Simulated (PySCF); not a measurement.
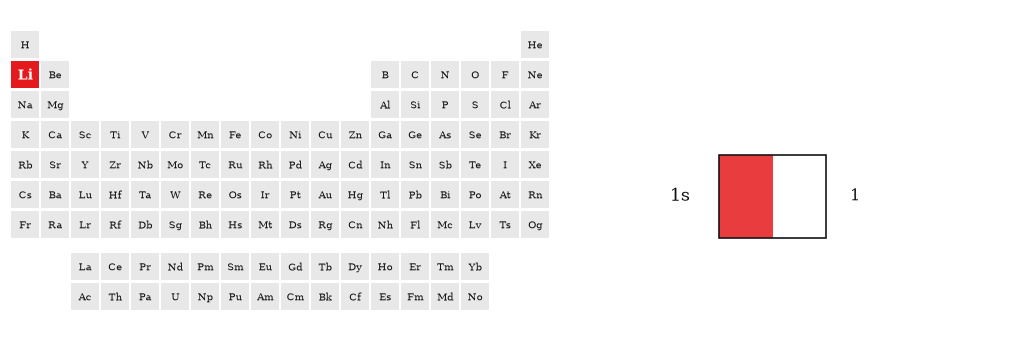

*Left, the place of lithium in the periodic table; right, the outer shells of the nominal configuration: a box for each of the 2l + 1 orbitals, shaded by the share of the shell that is filled, with the electron count at the right.*

# Li²⁺: atomic calculation

System: Li²⁺, configuration 1s1, multiplicity 2.
Method: unrestricted r2SCAN, cc-pVTZ, non-relativistic, point nucleus (PySCF).

The input:
```python
from pyscf import gto, scf, dft, mp, cc
import basis_set_exchange as bse
mol = gto.M(atom="Li 0 0 0", charge=2, spin=1, symmetry="D2h",
            basis=gto.basis.parse(bse.get_basis("cc-pVTZ", elements=["Li"], fmt="nwchem", header=False)))
mf = dft.UKS(mol, xc="R2SCAN")
mf.irrep_nelec = {'Ag': (1, 0)}
mf.kernel()
```

The script is an equivalent of what the driver set up; the driver started from orbitals of its own, so the log can be shorter than this script's would be, and it computed the properties (radii, ⟨L²⟩, response) afterwards. It also set what the script leaves out: ang = 6. It held the occupations shell by shell, which the script's counts by irreducible representation don't always enforce.

Launched within a batch (the task file carries these settings):
```bash
OMP_NUM_THREADS=1 python <driver script> TASK.json OUT
```

Log (extracts):
```
damping factor = 0
level_shift factor = 0
DIIS = <class 'pyscf.scf.diis.CDIIS'>
diis_start_cycle = 1
diis_space = 10
diis_damp = 0
SCF conv_tol = 1e-09
SCF conv_tol_grad = None
number electrons alpha = 1  beta = 0
XC functionals = R2SCAN
    J. W. Furness, A. D. Kaplan, J. Ning, J. P. Perdew, and J. Sun.,  J. Phys. Chem. Lett. 11, 8208-8215 (2020)
    J. W. Furness, A. D. Kaplan, J. Ning, J. P. Perdew, and J. Sun.,  J. Phys. Chem. Lett. 11, 9248-9248 (2020)
    J. W. Furness, A. D. Kaplan, J. Ning, J. P. Perdew, and J. Sun.,  J. Phys. Chem. Lett. 11, 8208-8215 (2020)
    J. W. Furness, A. D. Kaplan, J. Ning, J. P. Perdew, and J. Sun.,  J. Phys. Chem. Lett. 11, 9248-9248 (2020)
cycle= 1 E= -4.49939501691978  delta_E= -3.37e-05  |g|= 0.000401  |ddm|= 0.165
cycle= 2 E= -4.49939506581374  delta_E= -4.89e-08  |g|= 1.73e-05  |ddm|= 0.000894
cycle= 3 E= -4.49939506590313  delta_E= -8.94e-11  |g|= 2.07e-08  |ddm|= 7.52e-05
converged SCF energy = -4.49939506590313  <S^2> = 0.75  2S+1 = 2
```

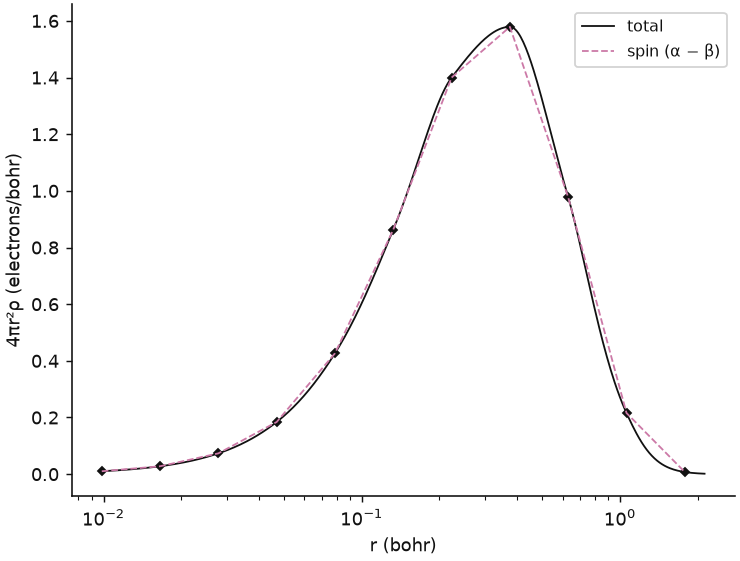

*Spherically averaged radial density 4πr²ρ of the mean field and its spin part; markers are the stored points, which are sparse, and the line is a monotone interpolation between them.*

The largest stored value is 1.58 electrons/bohr at r = 0.38 bohr. Root-mean-square radii of the shells: 1s 0.581 bohr.

Outcome:

```tsv
quantity	value
outcome	converged
total energy	−4.499395 hartree
kinetic energy	4.505181 hartree
⟨S²⟩	0.750
SCF iterations	3
hardware	1 thread of Arm Neoverse V1, 23 GiB of memory available, shared host
```

What is odd here:

The input is odd on purpose: angular grid far too coarse. The program ran to the end. The state is spherical (⟨L²⟩ = 0), so a coarse angular grid should matter little or not at all here.

Timing: the PySCF run behind this needed 0.03 s on one thread of Arm Neoverse V1. The machine was shared with other jobs, which can slow a run. Work shared with other runs, such as the integrals, isn't counted.
